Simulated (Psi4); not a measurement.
## MoCl2O2: single-point calculation

MoCl2O2, multiplicity 3, SMILES O=[Mo](=O)(Cl)Cl, computed with CCSD/def2-SVP, UHF (Psi4 1.11).

The run did not end well. The geometry is that of the parent species in another charge or spin state. The geometry comes from this level: PBE0-D4/def2-TZVP.

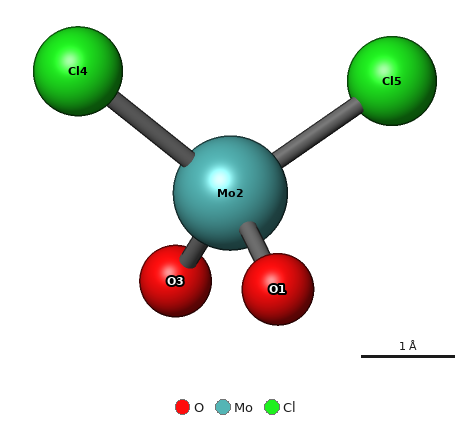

The structure as given in the input (ball-and-stick view, seen at a tilt; atoms are numbered from 1 in the order of the input). Sticks mark near contacts. Bond lengths as drawn: Cl–Mo 2.24 Å and Mo–O 1.66 Å.

Input (run.py)
```python
import numpy as np
from ase.calculators.psi4 import Psi4
from ase.io import read

a = read('cl2moo2.xyz')
calc = Psi4(atoms=a, method='ccsd', basis='def2-SVP', memory='2200MB', num_threads=1, charge=0, multiplicity=3, label='psi4-calc', reference='uhf')
calc.psi4.set_options({'puream': True, 'e_convergence': 1e-09, 'd_convergence': 1e-06, 'scf_type': 'pk', 'num_frozen_docc': 12, 'maxiter': 150, 'damping_percentage': 30, 'guess': 'sap'})
a.calc = calc

print(f'energy: {a.get_potential_energy():.6f} eV')
```

File cl2moo2.xyz
```
5
Cl2MoO2
O      0.160790    -0.193810     1.710330
Mo     0.067390    -0.061640     0.055230
O      1.227030    -1.074450    -0.573270
Cl    -1.960190    -0.720580    -0.637400
Cl     0.504990     2.050480    -0.554890
```

Hardware: 1 thread of Intel Xeon @ 2.50GHz (Skylake/Cascade Lake), 189 GiB of memory available, shared host.

Command:
```bash
python run.py
```

Output
```
=> Loading Basis Set <=

    Name: DEF2-SVP
    Role: ORBITAL
    Keyword: BASIS

    !!!  WARNING: ECP capability is in beta. Please check occupations closely.  !!!

         ---------------------------------------------------------
                                   SCF
                              UHF Reference
                        1 Threads,   2098 MiB Core
         ---------------------------------------------------------

  ==> Geometry <==

    Molecular point group: c1
    Full point group: C1

    Geometry (in Angstrom), charge = 0, multiplicity = 3:

       Center              X                  Y                   Z               Mass
    ------------   -----------------  -----------------  -----------------  -----------------
         O            0.271336173461    -0.294816759304     1.800898253116    15.994914619570
         MO           0.177936173461    -0.162646759304     0.145798253116    97.905404820000
         O            1.337576173461    -1.175456759304    -0.482701746884    15.994914619570
         CL          -1.849643826539    -0.821586759304    -0.546831746884    34.968852682000
         CL           0.615536173461     1.949473240696    -0.464321746884    34.968852682000

  Running in c1 symmetry.

  Rotational constants: A =      0.09191  B =      0.05664  C =      0.04593 [cm^-1]
  Rotational constants: A =   2755.52166  B =   1697.99687  C =   1376.90794 [MHz]
  Nuclear repulsion =  327.309723448332477

  Charge       = 0
  Multiplicity = 3
  Electrons    = 64
  Nalpha       = 33
  Nbeta        = 31

  ==> Algorithm <==

  SCF Algorithm Type is PK.
  DIIS enabled.
  MOM disabled.
  Fractional occupation disabled.
  Guess Type is SAP.
  Energy threshold   = 1.00e-09
  Density threshold  = 1.00e-06
  Integral threshold = 1.00e-12

  ==> Primary Basis <==

  Basis Set: DEF2-SVP
    Blend: DEF2-SVP
    Number of shells: 39
    Number of basis functions: 95
    Number of Cartesian functions: 104
    Spherical Harmonics?: true
    Max angular momentum: 3

  Core potential: DEF2-SVP
    Number of shells: 4
    Number of ECP primitives: 14
    Number of ECP core electrons: 28
    Max angular momentum: 3

  ==> Integral Setup <==

  Using in-core PK algorithm.
   Calculation information:
      Number of atoms:                   5
      Number of AO shells:              39
      Number of primitives:             79
      Number of atomic orbitals:       104
      Number of basis functions:        95

      Integral cutoff                 1.00e-12
      Number of threads:                 1

  Performing in-core PK
  Using 20798160 doubles for integral storage.
  We computed 247356 shell quartets total.
  Whereas there are 304590 unique shell quartets.

  ==> DiskJK: Disk-Based J/K Matrices <==

    J tasked:                  Yes
    K tasked:                  Yes
    wK tasked:                  No
    Memory [MiB]:             1573
    Schwarz Cutoff:          1E-12

  Minimum eigenvalue in the overlap matrix is 1.2776056030E-02.
  Reciprocal condition number of the overlap matrix is 3.2155617183E-03.
    Using symmetric orthogonalization.

  ==> Pre-Iterations <==

  ==> SAP guess <==

   => Molecular Quadrature <=

    Radial Scheme          =       TREUTLER
    Pruning Scheme         =           NONE
    Nuclear Scheme         =       TREUTLER

    Blocking Scheme        =         OCTREE
    BS radius alpha        =              1
    Pruning alpha          =              1
    Radial Points          =             75
    Spherical Points       =            302
    Total Points           =         108580
    Total Blocks           =            912
    Max Points             =            256
    Max Functions          =             91
    Weights Tolerance      =       1.00E-15

   -------------------------------------------------------
    Irrep   Nso     Nmo     Nalpha   Nbeta   Ndocc  Nsocc
   -------------------------------------------------------
     A         95      95      33      31      31       2
   -------------------------------------------------------
    Total      95      95      33      31      31       2
   -------------------------------------------------------

  ==> Iterations <==

                        Total Energy        Delta E     RMS |[F,P]|

   @UHF iter   1: -1059.35915861633498   -1.05936e+03   1.57514e-01 ADIIS
   @UHF iter   2: -1130.65953575236585   -7.13004e+01   3.32354e-02 ADIIS/DIIS/DAMP=30%
   @UHF iter   3: -1128.94762733197763    1.71191e+00   3.77306e-02 ADIIS/DIIS/DAMP=30%
   @UHF iter   4: -1133.60584149691317   -4.65821e+00   1.00175e-02 ADIIS/DIIS/DAMP=30%
   @UHF iter   5: -1134.14645838348338   -5.40617e-01   7.38115e-03 ADIIS/DIIS/DAMP=30%
   @UHF iter   6: -1135.89214689013511   -1.74569e+00   3.66785e-03 ADIIS/DIIS/DAMP=30%
   @UHF iter   7: -1135.69851578048861    1.93631e-01   1.56704e-03 ADIIS/DIIS/DAMP=30%
   @UHF iter   8: -1135.79531141767825   -9.67956e-02   7.54832e-04 ADIIS/DIIS/DAMP=30%
   @UHF iter   9: -1135.83078163987511   -3.54702e-02   2.96714e-04 ADIIS/DIIS/DAMP=30%
   @UHF iter  10: -1135.83419163784288   -3.41000e-03   1.43666e-04 ADIIS/DIIS/DAMP=30%
[... 130 lines of further cycles ...]
   @UHF iter 141: -1135.84821102847332   -3.05446e-05   3.57574e-06 DIIS/DAMP=30%
   @UHF iter 142: -1135.84817991637715    3.11121e-05   3.51903e-06 DIIS/DAMP=30%
   @UHF iter 143: -1135.84823038150626   -5.04651e-05   5.05005e-06 DIIS/DAMP=30%
   @UHF iter 144: -1135.84821316912189    1.72124e-05   5.85741e-06 DIIS/DAMP=30%
   @UHF iter 145: -1135.84819464157249    1.85275e-05   2.97778e-06 DIIS/DAMP=30%
   @UHF iter 146: -1135.84812420685375    7.04347e-05   4.34758e-06 DIIS/DAMP=30%
   @UHF iter 147: -1135.84824050306202   -1.16296e-04   4.58536e-06 DIIS/DAMP=30%
   @UHF iter 148: -1135.84817522881781    6.52742e-05   3.51446e-06 DIIS/DAMP=30%
   @UHF iter 149: -1135.84820419631433   -2.89675e-05   6.61129e-06 DIIS/DAMP=30%
   @UHF iter 150: -1135.84819769569754    6.50062e-06   2.91739e-06 DIIS/DAMP=30%

PsiException: Could not converge SCF iterations in 150 iterations.

  Failed to converge.
```

Standard output
```
psi4.driver.p4util.exceptions.SCFConvergenceError: Could not converge SCF iterations in 150 iterations.
```

Outcome

| quantity | value |
| --- | --- |
| outcome | not converged |
| wall time | 25 s |
| peak memory | 0.36 GiB |

Diagnosis

The run did not converge: “psi4.driver.p4util.exceptions.SCFConvergenceError: Could not converge SCF iterations in 150 iterations.” Its last values are not results.
